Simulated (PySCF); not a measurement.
# C$_{3}$H$_{13}$F$_{2}$NSi$_{3}$: what the fields show

The calculation's input:

```
{"job": {"kind": "nmr", "xc": "PBE0", "basis": "pcSseg-1"}, "charge": 0, "multiplicity": 1}
C     -2.838599     0.778531    -0.680803
C     -1.670566     0.046293    -0.023369
N     -0.779081     0.962244     0.624410
Si     0.869371     0.607067     1.016301
Si     1.858256    -0.402745    -0.814607
Si     4.170025    -0.357883    -0.811754
C     -2.211947    -0.998825     0.965990
F     -3.072463    -1.853753     0.361817
F     -1.203659    -1.766115     1.448520
H     -3.423964     1.307887     0.069603
H     -2.451235     1.500325    -1.394202
H     -3.486013     0.077301    -1.200157
H     -1.098551    -0.500758    -0.781354
H     -1.276249     1.597856     1.231779
H      1.005962    -0.177199     2.255770
H      1.367648     1.953882     1.326047
H      1.394107    -1.795936    -0.951446
H      1.358720     0.210041    -2.062829
H      4.689903     0.509574     0.251157
H      4.773689    -1.674529    -0.595568
H      4.744634     0.143102    -2.062491
H     -2.730399    -0.547761     1.826335
```

Command:

```sh
OMP_NUM_THREADS=1 python probes_run.py task.json out
```

Geometry: GFN2-xTB.

All numbers below come from PBE0/pcSseg-1, SCF density, gas phase, non-relativistic in PySCF.

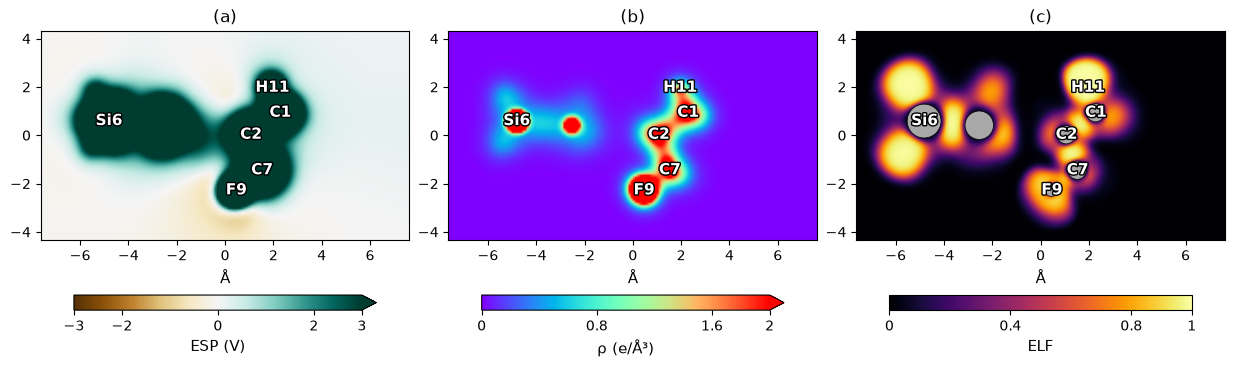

Figure 1. (a) electrostatic potential; (b) electron density; (c) ELF on the plane of atoms C2, C7 and F9. Grey discs cover the atomic cores in the ELF map.

> Describe what can be read from this map.

The section cuts through C, Si, F and H sites. C–F (1.36 Å): ρ at the midpoint is about 2.2 e/Å³, with its minimum of 1.8 e/Å³ about 0.5 Å from C; the ELF peaks at about 0.85 between the atoms (a polar covalent bond). C–C (1.53 Å): ρ at the midpoint is about 1.6 e/Å³; the ELF peaks at about 0.95 between the atoms (localised, covalent bonding). C–H (1.09 Å): ρ at the midpoint is about 2 e/Å³; the ELF climbs to about 1 towards the hydrogen, as it does in any bond to H; a covalent bond by its length. The ELF also peaks beside F9, away from the bonds: lone-pair regions. In this plane, outside the dense part of the molecule, the potential is most negative (−0.9 V) near F9.

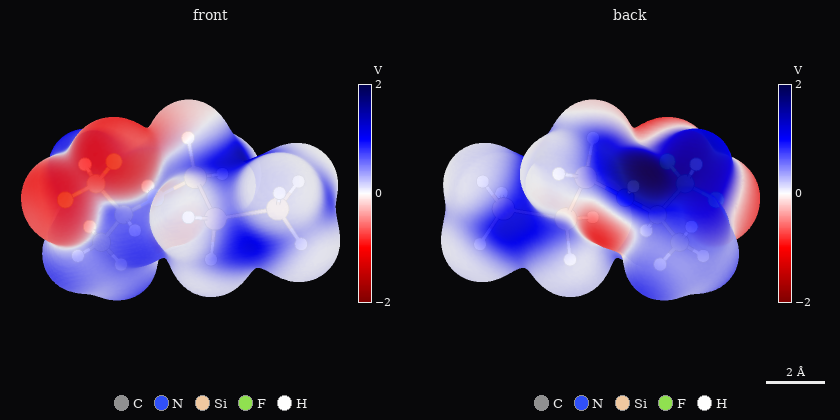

Figure 2. The molecular electrostatic potential painted on the density surface at 0.002 e/bohr³, seen from the front and from behind; the colour scale runs from red (negative) to blue (positive).

> Describe the electrostatic potential map.

The most negative region (about −0.9 V) lies over N3, F8 and F9, the most positive (about +1.8 V) over H14.

Timing: the PBE0/pcSseg-1 NMR shielding run behind this (22 atoms in its input) took 2.1 min of wall time on one thread of Arm Neoverse N1, with a peak memory of 1.1 GiB. The host was shared with other jobs, which can slow a run.
